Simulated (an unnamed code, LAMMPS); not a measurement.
# How settings change the result for amorphous Si (128 atoms), part 2 of 3

Aim: see how far forces, energy and pressure of amorphous Si (128 atoms) move when the settings change, and what each change costs. A setting counts as converged where the r.m.s. difference of forces stays under 1 % of the r.m.s. force.

unnamed code; Kohn-Sham DFT, PBE, PAW (set soft_2), plane waves.

The cell: 128 Si. The quench rate of 50 K/ps far exceeds what a furnace or splat quench reaches. The network of bonds at the start is that of the classical potential that made the cell. The Brillouin zone is sampled at Γ only, in a cell whose shortest periodic width is 14 Å.

So far. Step 5 (Functional HSE06): The refusal is over memory: the job needs 10.18 GiB where 8.00 GiB were allowed.

## Step 6: Functional r2SCAN (500 eV)

The meta-GGA r2SCAN uses the kinetic energy density as well as the density and its gradient. Besides, the cutoff goes from 420 to 500 eV.

This step: Kohn-Sham DFT, r2SCAN, PAW (set soft_2), plane waves (unnamed code).

Contents of input.yaml:

```yaml
crystal:
  lattice:
    - [13.705, 0.0, 0.0]
    - [0.0, 13.705, 0.0]
    - [0.0, 0.0, 13.705]
  atoms:
    [... the 128 atom lines of step 3 ...]
kpoints:
  mp_grid: { grid: [1, 1, 1] }
hamiltonian:
  xc: r2scan
scf:
  occupations: { method: gaussian, width: 0.025 }
output:
  forces: true
  stress: true
  populations: true
  dos:
    method: { smearing: { sigma: 0.08 } }
    de: 0.1
    projected: { site_lists: { Si: [Si] } }
  eigenvalues: true
```

The run is started by

```
dft run input.yaml --threads 4 --pin off --max-ram 8192MiB --backend cpu --events-out ev --progress --plain --runs-dir out
```

Numbers of over 12 decimals in the logs are rounded to 6 here.

The log of the run:

```text
[...]
Crystal: 128 atoms, lattice volume = 2574.169 Å³
Basis set: ecut = 500 eV, 65117 PW (Γ), exchange–correlation on 400×400×400 points (64 copies of the dense FFT grid, shifted against one another)
Bands: 384, of which v1, the nominal top of the filled ones, is band 256 counted from 1 (255 counted from 0)
Symmetry: 1 space group operations
[...]
k-points: 1
[...]
SCF iter   1: F=—  HF=-81739.493889 eV  |F-HF|=—  |Δ(HF+E_count)|=         —  Δρ=5.67e-3  dr2=1.60e0  dr2_τ=6.33e-1  ethr=1.77e-3  ⟨swp⟩=6.0  Hψ=1794  notcnv=0  defer=60
[...]
SCF iter  13: F=—  HF=-81740.479865 eV  |F-HF|=—  |Δ(HF+E_count)|=   3.20e-8  Δρ=9.12e-7  dr2=2.85e-7  dr2_τ=5.42e-10  ethr=1.95e-11  ⟨swp⟩=17.0  Hψ=2358  notcnv=0
SCF iter  14: F=-81740.479865 eV  HF=-81740.479865 eV  |F-HF|=6.37e-9  |Δ(HF+E_count)|=   7.57e-9  Δρ=4.18e-7  dr2=1.75e-8  dr2_τ=7.66e-11  ethr=1.95e-11  ⟨swp⟩=2.0  Hψ=841  notcnv=0
SCF 1 converged in 14 iterations: F = -81740.479865 eV  dr2 = 1.75e-8
[...]
SCF converged after 14 iterations
Free energy (F): -81740.479865 eV
[...]
Internal energy: -81740.476328 eV  (E = F + TS)
E sigma→0 (E₀):  -81740.478096 eV
Entropy (-TS):   -0.003538 eV (-0.028 meV/atom)
Fermi energy:    6.487266 eV
[...]
Σ components = -81740.479865   (vs F -81740.479865, Δ=0.00e0)
--- Forces (eV/Å), atoms counted from 1 ---
  atom   1  Si     0.02854210    -0.14773932    -0.13149464
  atom   2  Si    -0.30716411     0.48150553     0.00390437
  atom   3  Si     0.44173792     0.35367417    -0.17991261
  atom   4  Si    -1.34663704     0.27037952    -0.05936313
[...]
atom 128  Si     0.25417950     0.11152574     0.40453878
  max |Σ_I F_I| component: 1.29e-5 eV/Å
--- Stress (GPa, compression-positive) ---
       -1.662322      -1.375115       0.685298
       -1.375115      -1.731428       1.299360
        0.685298       1.299360      -0.877494
  P = ⅓ Tr σ = -1.4237 GPa (-14.237 kbar)
--- Band table (eV) ---
[...]
--- Löwdin populations: 128 sites ---
  site symbol       q [e]
     0     Si      3.9800
     1     Si      3.9551
     2     Si      3.8955
[...]
127     Si      3.9204
  spilling = 0.013669 (of n_electrons = 512.000000)
```

Elapsed: 2.1 min, on 4 threads of Arm Neoverse V1, shared host; peak memory 6.1 GiB.

Forces differ from the reference by 93 meV/Å r.m.s., 17 % of their size; the pressure by -1.1 GPa. It took 2.1 min and 14 cycles; the reference's time can't be set against it, since the two runs asked for unlike analyses.

## Step 7: Functional LDA

LDA has no gradient correction and tends to overbind.

This step: Kohn-Sham DFT, LDA, PAW (set soft_2), plane waves (unnamed code).

Edit input.yaml of step 6 so:

```diff
@@ -10,3 +10,3 @@
 hamiltonian:
-  xc: r2scan
+  xc: lda
 scf:
```

The log of the run:

```text
[...]
Crystal: 128 atoms, lattice volume = 2574.169 Å³
Basis set: ecut = 420 eV, 50301 PW (Γ)
Bands: 384, of which v1, the nominal top of the filled ones, is band 256 counted from 1 (255 counted from 0)
Symmetry: 1 space group operations
[...]
k-points: 1
[...]
SCF iter   1: F=—  HF=-77857.794812 eV  |F-HF|=—  |Δ(HF+E_count)|=         —  Δρ=5.17e-3  dr2=1.42e0  ethr=1.77e-3  ⟨swp⟩=6.0  Hψ=1794  notcnv=0  defer=57
[...]
SCF iter   8: F=—  HF=-77857.521837 eV  |F-HF|=—  |Δ(HF+E_count)|=   5.23e-8  Δρ=1.04e-6  dr2=1.88e-7  ethr=3.55e-10  ⟨swp⟩=2.0  Hψ=331  notcnv=0  defer=112
SCF iter   9: F=-77857.521837 eV  HF=-77857.521837 eV  |F-HF|=1.26e-8  |Δ(HF+E_count)|=   5.44e-9  Δρ=3.84e-7  dr2=2.12e-8  ethr=1.95e-11  ⟨swp⟩=17.0  Hψ=2335  notcnv=0
SCF 1 converged in 9 iterations: F = -77857.521837 eV  dr2 = 2.12e-8
[...]
SCF converged after 9 iterations
Free energy (F): -77857.521837 eV
[...]
Internal energy: -77857.514638 eV  (E = F + TS)
E sigma→0 (E₀):  -77857.518237 eV
Entropy (-TS):   -0.007199 eV (-0.056 meV/atom)
Fermi energy:    6.242857 eV
[...]
Σ components = -77857.521837   (vs F -77857.521837, Δ=0.00e0)
--- Forces (eV/Å), atoms counted from 1 ---
  atom   1  Si     0.01752964    -0.23292724    -0.21838652
  atom   2  Si    -0.27729963     0.35094737     0.05552165
  atom   3  Si     0.42887420     0.33520258    -0.21336796
  atom   4  Si    -1.20322688     0.25963431    -0.03812267
[...]
atom 128  Si     0.12429054     0.13621516     0.34279316
  max |Σ_I F_I| component: 3.01e-5 eV/Å
--- Stress (GPa, compression-positive) ---
       -3.721223      -1.117680       0.634975
       -1.117680      -3.685344       1.170825
        0.634975       1.170825      -2.999892
  P = ⅓ Tr σ = -3.4688 GPa (-34.688 kbar)
--- Band table (eV) ---
[...]
--- Löwdin populations: 128 sites ---
  site symbol       q [e]
     0     Si      3.9801
     1     Si      3.9609
     2     Si      3.9006
[...]
127     Si      3.9280
  spilling = 0.012906 (of n_electrons = 512.000000)
```

Run time: 43 s. Hardware: 4 threads; peak memory 2.6 GiB.

Forces differ from the reference by 37 meV/Å r.m.s., 6.8 % of their size; the pressure by -3.1 GPa.

## Step 8: Functional PBEsol

PBEsol restores the gradient expansion of exchange for slowly varying densities and usually gives shorter bonds in solids than PBE.

This step: Kohn-Sham DFT, PBEsol, PAW (set soft_2), plane waves (unnamed code).

Edit input.yaml of step 7 so:

```diff
@@ -10,3 +10,3 @@
 hamiltonian:
-  xc: lda
+  xc: pbesol
 scf:
```

The log of the run:

```text
[...]
Crystal: 128 atoms, lattice volume = 2574.169 Å³
Basis set: ecut = 420 eV, 50301 PW (Γ), exchange–correlation on 192×192×192 points (8 copies of the dense FFT grid, shifted against one another)
Bands: 384, of which v1, the nominal top of the filled ones, is band 256 counted from 1 (255 counted from 0)
Symmetry: 1 space group operations
[...]
k-points: 1
[...]
SCF iter   1: F=—  HF=-79503.566450 eV  |F-HF|=—  |Δ(HF+E_count)|=         —  Δρ=4.24e-3  dr2=1.28e0  ethr=1.77e-3  ⟨swp⟩=6.0  Hψ=1794  notcnv=0  defer=57
[...]
SCF iter   8: F=—  HF=-79503.352111 eV  |F-HF|=—  |Δ(HF+E_count)|=   8.83e-7  Δρ=1.65e-6  dr2=4.11e-7  ethr=5.59e-10  ⟨swp⟩=2.0  Hψ=406  notcnv=0  defer=112
SCF iter   9: F=-79503.352112 eV  HF=-79503.352112 eV  |F-HF|=2.52e-8  |Δ(HF+E_count)|=   1.27e-7  Δρ=6.61e-7  dr2=6.35e-8  ethr=1.95e-11  ⟨swp⟩=16.0  Hψ=2329  notcnv=0
SCF 1 converged in 9 iterations: F = -79503.352112 eV  dr2 = 6.35e-8
[...]
SCF converged after 9 iterations
Free energy (F): -79503.352112 eV
[...]
Internal energy: -79503.343499 eV  (E = F + TS)
E sigma→0 (E₀):  -79503.347805 eV
Entropy (-TS):   -0.008612 eV (-0.067 meV/atom)
Fermi energy:    6.376621 eV
[...]
Σ components = -79503.352112   (vs F -79503.352112, Δ=0.00e0)
--- Forces (eV/Å), atoms counted from 1 ---
  atom   1  Si    -0.02953935    -0.30512419    -0.28893223
  atom   2  Si    -0.24021414     0.35025308     0.10615100
  atom   3  Si     0.43020807     0.34917969    -0.25588582
  atom   4  Si    -1.22847214     0.23878674    -0.03231009
[...]
atom 128  Si     0.09058718     0.15131110     0.33250874
  max |Σ_I F_I| component: 7.42e-6 eV/Å
--- Stress (GPa, compression-positive) ---
       -2.449758      -1.085352       0.599160
       -1.085352      -2.420038       1.186891
        0.599160       1.186891      -1.729474
  P = ⅓ Tr σ = -2.1998 GPa (-21.998 kbar)
--- Band table (eV) ---
[...]
--- Löwdin populations: 128 sites ---
  site symbol       q [e]
     0     Si      3.9791
     1     Si      3.9605
     2     Si      3.9005
[...]
127     Si      3.9276
  spilling = 0.013137 (of n_electrons = 512.000000)
```

The job ended after 44 s (4 threads; peak memory 2.9 GiB; 2.9 min of CPU time).

Forces differ from the reference by 21 meV/Å r.m.s., 3.9 % of their size; the pressure by -1.9 GPa.

## Step 9: With basis.xc_grid = 1

Changed here: basis.xc_grid = 1.

This step: Kohn-Sham DFT, PBE, PAW (set soft_2), plane waves (unnamed code).

input.yaml, the sections that differ from step 8:

```yaml
hamiltonian:
  xc: pbe
output:
  forces: true
  stress: true
  populations: true
  dos:
    method: { smearing: { sigma: 0.1 } }
    de: 0.1
    projected: { site_lists: { Si: [Si] } }
  eigenvalues: true
basis:
  xc_grid: 1
# crystal, kpoints, scf: as in step 8
```

The log of the run:

```text
[...]
Crystal: 128 atoms, lattice volume = 2574.169 Å³
Basis set: ecut = 420 eV, 50301 PW (Γ)
Bands: 384, of which v1, the nominal top of the filled ones, is band 256 counted from 1 (255 counted from 0)
Symmetry: 1 space group operations
[...]
k-points: 1
[...]
SCF iter   1: F=—  HF=-81332.957739 eV  |F-HF|=—  |Δ(HF+E_count)|=         —  Δρ=3.93e-3  dr2=1.21e0  ethr=1.77e-3  ⟨swp⟩=6.0  Hψ=1791  notcnv=0  defer=57
[...]
SCF iter   8: F=—  HF=-81332.799714 eV  |F-HF|=—  |Δ(HF+E_count)|=   2.84e-6  Δρ=2.07e-6  dr2=5.67e-7  ethr=8.06e-10  ⟨swp⟩=2.0  Hψ=401  notcnv=0  defer=112
SCF iter   9: F=-81332.799715 eV  HF=-81332.799715 eV  |F-HF|=1.72e-8  |Δ(HF+E_count)|=   3.81e-7  Δρ=8.44e-7  dr2=9.61e-8  ethr=1.95e-11  ⟨swp⟩=18.0  Hψ=2479  notcnv=0
SCF 1 converged in 9 iterations: F = -81332.799715 eV  dr2 = 9.61e-8
[...]
SCF converged after 9 iterations
Free energy (F): -81332.799715 eV
[...]
Internal energy: -81332.793552 eV  (E = F + TS)
E sigma→0 (E₀):  -81332.796634 eV
Entropy (-TS):   -0.006163 eV (-0.048 meV/atom)
Fermi energy:    6.457326 eV
[...]
Σ components = -81332.799715   (vs F -81332.799715, Δ=0.00e0)
--- Forces (eV/Å), atoms counted from 1 ---
  atom   1  Si    -0.03702359    -0.30535394    -0.26229209
  atom   2  Si    -0.23760662     0.38291595     0.10542330
  atom   3  Si     0.44692025     0.34717238    -0.24492568
  atom   4  Si    -1.24766226     0.23799814    -0.03072707
[...]
atom 128  Si     0.12884618     0.14377473     0.35178044
  max |Σ_I F_I| component: 6.16e-3 eV/Å
--- Stress (GPa, compression-positive) ---
       -0.568673      -1.145348       0.600249
       -1.145348      -0.568714       1.220096
        0.600249       1.220096       0.171188
  P = ⅓ Tr σ = -0.3221 GPa (-3.221 kbar)
--- Band table (eV) ---
[...]
--- Löwdin populations: 128 sites ---
  site symbol       q [e]
     0     Si      3.9795
     1     Si      3.9589
     2     Si      3.8991
[...]
127     Si      3.9251
  spilling = 0.013200 (of n_electrons = 512.000000)
```

Wall time 44 s (4 threads); peak memory 2.7 GiB.

Forces differ from the reference by 0.66 meV/Å r.m.s., 0.12 % of their size, well within a tolerance of 1 %.

Runs without a result: functional HSE06 (refused); functional HSE06 (refused).

## Step 10: The ladder side by side

Differences are against the plane-wave reference (Kohn-Sham DFT, PBE, PAW (set soft_2), plane waves), whose r.m.s. force component is 0.539 eV/Å. Energies are set beside the reference only for runs with its functional, potentials and electron count. Times are for 4 threads of Arm Neoverse V1, shared host. The reference's time includes grids, which some other runs skip.

```csv
run,"Δ force, r.m.s. (meV/Å)",share of r.m.s. force (%),Δ energy (meV/atom),Δ pressure (GPa),cycles,time,host memory (GiB)
reference,-,-,-,-,9,48 s,2.9
functional r2SCAN (500 eV),93.0,17.2,-,-1.10,14,2.1 min,6.1
functional LDA,36.8,6.82,-,-3.15,9,43 s,2.6
functional PBEsol,21.3,3.95,-,-1.88,9,44 s,2.9
basis.xc_grid = 1,0.655,0.121,-0.0202,2.0e-4,9,44 s,2.7
```

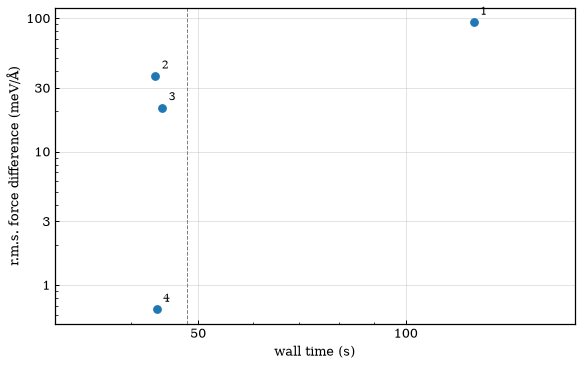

Force difference from the reference against wall time; the dashed line marks the reference's time. Points: 1 functional r2SCAN (500 eV); 2 functional LDA; 3 functional PBEsol; 4 basis.xc_grid = 1.

## Step 11: The reference in detail

With the settings judged, the reference run is read for its physics.

Neighbours are counted within 2.77 Å (Si-Si).

Length of the force by element and coordination:

```csv
element,coordination,atoms,mean length of the force (eV/Å),spread,least,most
Si,all,128,0.871,0.338,0.278,1.70
Si,3,1,1.15,0,1.15,1.15
Si,4,100,0.888,0.343,0.281,1.70
Si,5,27,0.797,0.309,0.278,1.53
```

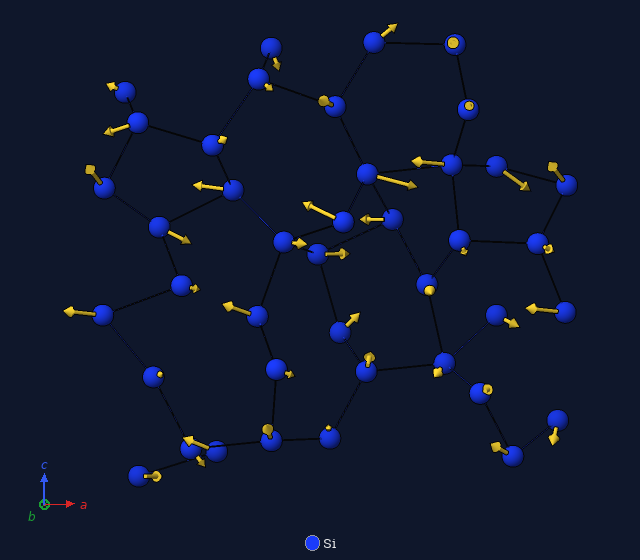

Forces as arrows; the longest in the cell is 1.70 eV/Å. Drawn is a slice 4 Å thick, seen along the normal of the ac plane.

The mean of these charges, 0.053 e, is only the charge that the projection spills.

Löwdin charges by element and coordination (they lack the spilled electrons, 0.053 e an atom on average):

```csv
element,coordination,atoms,mean charge (e),spread,least,most
Si,all,128,0.0528,0.0297,-0.0494,0.128
Si,3,1,0.0358,0,0.0358,0.0358
Si,4,100,0.0568,0.0284,-0.0494,0.128
Si,5,27,0.0386,0.0306,-0.0106,0.122
```

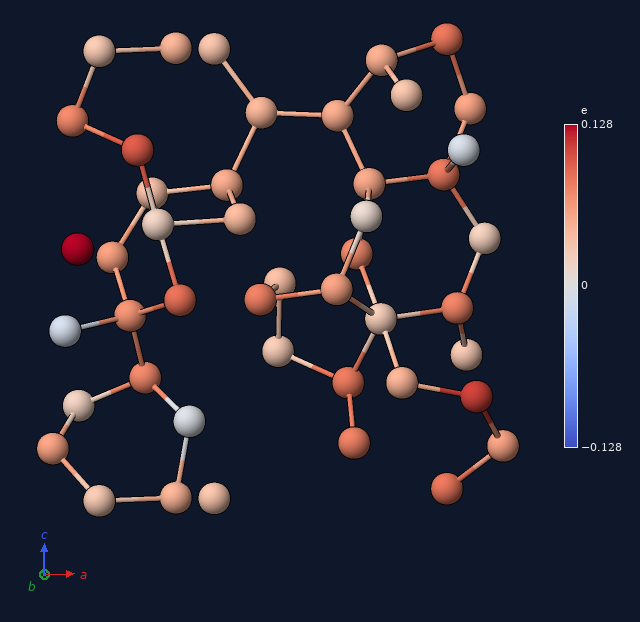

Atoms coloured by Löwdin charge. Drawn is a slice 4 Å thick, seen along the normal of the ac plane. Bonds to atoms that aren't drawn are left out.

Density of states as counts of states in windows of 1 eV (from the Fermi level), total and the larger projections:

```csv
from (eV),to (eV),total,Si p,Si s
-14,-13,0.0,0.0,0.0
-13,-12,7.6,1.6,6.0
-12,-11,24.5,7.2,17.2
-11,-10,24.0,8.1,15.8
-10,-9,43.1,15.5,27.4
-9,-8,35.7,14.4,21.1
-8,-7,26.0,12.1,13.7
-7,-6,39.3,20.6,18.4
-6,-5,39.5,25.7,13.5
-5,-4,45.2,37.4,7.3
-4,-3,66.2,58.6,6.9
-3,-2,66.1,59.3,5.7
-2,-1,53.1,46.9,4.9
-1,0,43.5,35.4,6.3
0,1,48.2,34.5,9.9
1,2,62.4,41.2,13.1
2,3,74.7,48.4,12.3
```

The curve was stored every 0.100 eV, coarse against its broadening of 0.08 eV, so these counts are rough.

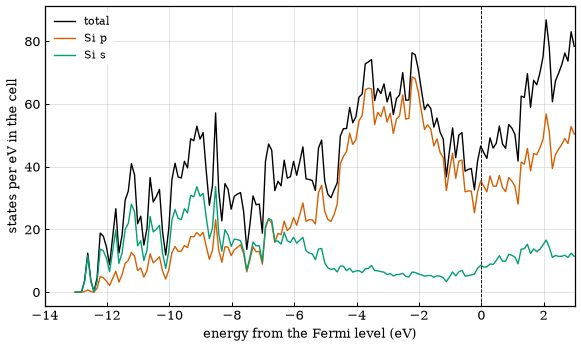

Total and projected density of states, with the broadening of the input.

(Continued in part 3 of 3.)

[Logs are printed without paths, hosts, clocks, repeated set-up lines and the standing remarks that a program may print on its own settings, such as how far it seeks lower states.]

[Hosts, paths, dates, database ids (printed as entryN), source tags and the programs' standing remarks are cut or masked in the printed files.]
